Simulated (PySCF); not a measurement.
C4H17InN2 (In(NHMe2)2H3)

```csv
atom,x (Å),y (Å),z (Å)
In,-0.0956,-0.1603,-0.0086
N,-0.0778,-0.1941,2.5149
C,-1.4339,-0.3155,3.0155
C,0.6361,0.9535,3.0412
H,0.4417,-1.0465,2.7177
H,-1.9062,-1.2130,2.5915
H,-2.0208,0.5558,2.6854
H,-1.4863,-0.3678,4.1205
H,0.6800,0.9679,4.1478
H,1.6610,0.9679,2.6434
H,0.1362,1.8754,2.7057
N,-0.1192,-0.1690,-2.5309
C,0.5060,-1.3844,-3.0178
C,0.4746,1.0433,-3.0613
H,-1.1160,-0.1863,-2.7408
H,-0.0041,-2.2598,-2.5914
H,1.5533,-1.4119,-2.6793
H,0.4973,-1.4653,-4.1223
H,0.4660,1.0830,-4.1681
H,-0.0581,1.9210,-2.6687
H,1.5206,1.1101,-2.7243
H,1.6615,-0.1487,-0.0459
H,-0.9807,1.3566,0.0360
H,-0.9630,-1.6905,-0.0110
```

Geometry: PBE0-D3(BJ)/def2-SVP; core potentials replace the inner electrons of In.

Method: CAM-B3LYP/def2-SVPD, SCF density, gas phase, scalar-relativistic core potentials on the heavy atoms (PySCF 2.14.0).

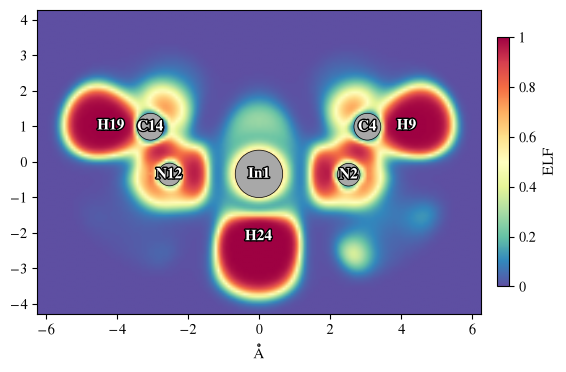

Figure 1. Electron localisation function on the plane of atoms N2, C4 and H9. Grey discs cover the atomic cores.

### Describe what can be read from this map.

The plane passes through In, N, C and H nuclei.
C–N (1.45 Å): the ELF peaks at about 0.95 between the atoms; a covalent bond.
In–N (2.52 Å): the ELF peaks at about 0.95 in the valence shell of N, 0.7 Å from its nucleus, and drops to about 0.10 between the two atoms.
C–H (1.11 Å): the ELF climbs to about 1 towards the hydrogen, as it does in any bond to H: a covalent bond by its length.
In–H (1.76 Å): the ELF climbs to about 1 towards the hydrogen.

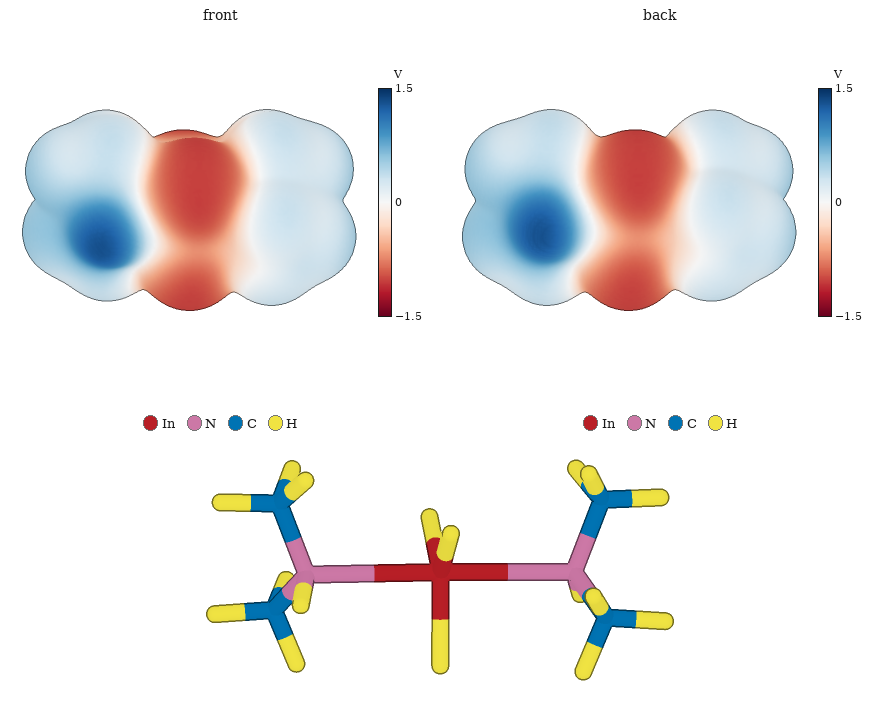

Figure 2. The molecular electrostatic potential painted on the density surface at 0.001 e/bohr³, seen from the front and from behind; red is negative and blue positive. The bare structure is drawn below in the same view.

### Which sites attract a positive test charge, and which a negative one?

A positive charge is drawn to the negative regions and a negative charge to the positive ones. The most negative region (about −1.0 V, or −23 kcal/mol for a unit charge) lies over H22, H23 and H24, the most positive (about +1.3 V, or +30 kcal/mol for a unit charge) over H5 and H15.

### How polar is the molecule by this calculation?

Its dipole moment is 0.14 D.

Cost: the TDDFT CAM-B3LYP/def2-SVPD run behind this (24 atoms in its input) needed 2.4 min on one thread of Arm Neoverse V2, with a peak memory of 1.8 GiB. The host was shared, so the time is rough.
